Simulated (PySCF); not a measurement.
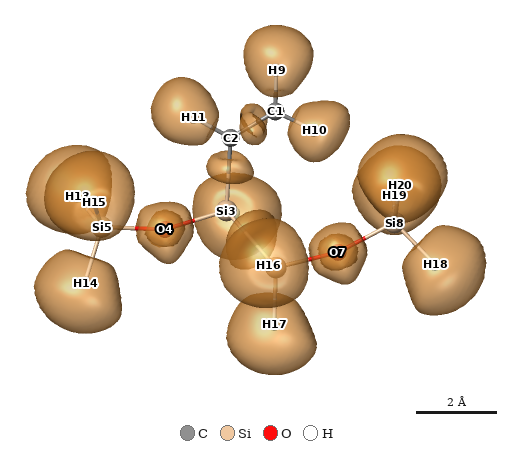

The picture shows: C2H12O2Si4. Isosurface of the ELF at 0.8 (orange), seen across its widest extent. Core shells and regions of very low density are left out.

Geometry: GFN2-xTB.

Method: PBE0/pcSseg-1, SCF density, gas phase, non-relativistic in PySCF 2.14.0.

```
atom    x (Å)    y (Å)    z (Å)
   C  -0.5911   2.2474  -0.8500
   C  -1.2802   1.1274  -0.6911
  Si  -0.5274  -0.6104  -0.6644
   O  -1.6705  -1.6310  -0.0995
  Si  -3.1013  -2.2018   0.3811
  Si   1.2624  -0.8932   0.7459
   O   2.4643   0.0579   0.1974
  Si   3.3691   1.2767  -0.3479
   H  -1.0542   3.2231  -0.8548
   H   0.4791   2.2366  -0.9866
   H  -2.3542   1.2018  -0.5514
   H  -0.3652  -1.0200  -2.0763
   H  -4.0297  -2.1369  -0.7469
   H  -2.8265  -3.5735   0.7995
   H  -3.5633  -1.3642   1.4880
   H   1.0717  -0.4907   2.1510
   H   1.8839  -2.2268   0.7704
   H   4.7560   0.8540  -0.1803
   H   3.0175   1.4721  -1.7559
   H   3.0546   2.4620   0.4494
```

> Identify the bonds, lone pairs and shells in this picture.

The surface consists of one region between bonded C–C atoms (shared pairs), one region between bonded C–Si atoms (shared pairs), one region between bonded Si–Si atoms (shared pairs), twelve regions around hydrogen nuclei and two regions wrapped around O (its lone pairs, merged into a ring or cap).

Values along some short contacts:
C–C (1.32 Å): the ELF peaks at about 0.90 between the atoms: a short, multiple covalent bond. Si–O (1.61 Å): the ELF peaks at about 0.85 between the atoms, as expected for a polar covalent bond.

Time and hardware: the PBE0/pcSseg-1 NMR shielding run behind this (20 atoms in its input) needed 80 s on one thread of Arm Neoverse V1, with a peak memory of 1.1 GiB. The host was shared with other jobs.
